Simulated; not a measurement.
# A free-standing Mn layer: spin-wave dispersion

A single flat layer of Mn atoms on a square lattice, 3.05 Å apart. Magnons computed with PBEsol, from exchange couplings between the atomic moments.

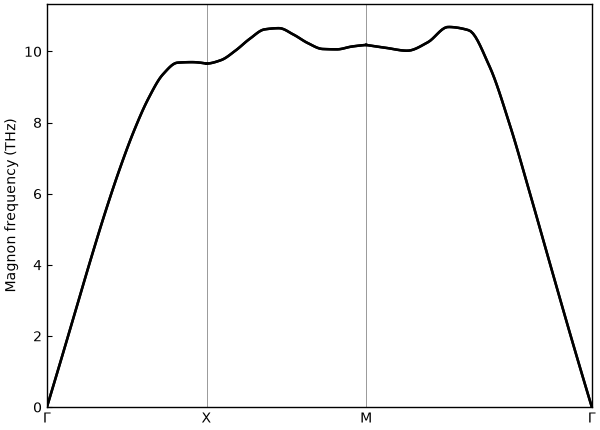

The order computed is antiferromagnetic, with moments of 4.41 μB on Mn. Of the magnetic orders that were compared for this material it has the lowest energy; the real crystal may still order differently. Two branches, one for each magnetic atom of the cell and coinciding, reach up to 10.69 THz, between M and Γ, about 36 % of the way from M. From Γ towards X the energy starts out roughly in proportion to the wavevector, as it should in an antiferromagnet. The calculation is adiabatic: no gap from magnetic anisotropy, and no damping, which in a metal can wash out the upper branches.

This is a model lattice, made to study magnetism, not a known crystal.

Run time: 81 s on 4 threads of Arm Neoverse V1, shared host (SCF, exchange couplings and bands, from a saved state, PBEsol, spin-polarised, Mn, 2 atoms, k-mesh 6×12×1, cutoff 420 eV). The earlier runs whose files it reads are not counted.
